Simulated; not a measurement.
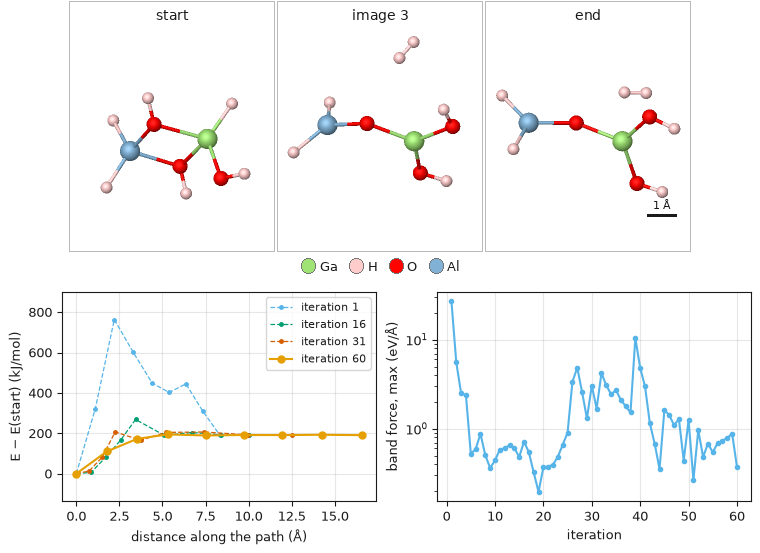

NEB run on GaAlH$_{6}$O$_{3}$. Images are numbered from 0 (start) to 8 (end). The plot follows the band through its iterations. The picture is a ball-and-stick view, seen at a tilt.

Method: RKS PBE-D4/def2-SVP. Settings: 7 movable images; climbing image; force threshold 0.05 eV/Å; iteration limit 60; starting path through a guess of the saddle point.

> How did the profile develop, and is the result final?

The result isn't final. The band hadn't converged when the run stopped after 60 iterations. The largest component of the band force went from 27 to 0.37 eV/Å. The barrier read from it is provisional: over the last two iterations the highest image moved from 196.9 kJ/mol to 194.6 kJ/mol. The first iteration put the highest image at 763.3 kJ/mol. Forward barrier 194.6 kJ/mol, backward barrier 3.7 kJ/mol, with image 3 at the top; the reaction energy is +190.9 kJ/mol.

The run took 9.8 min on 4 threads of Arm Neoverse V2, on a shared host, peak memory 0.19 GiB.
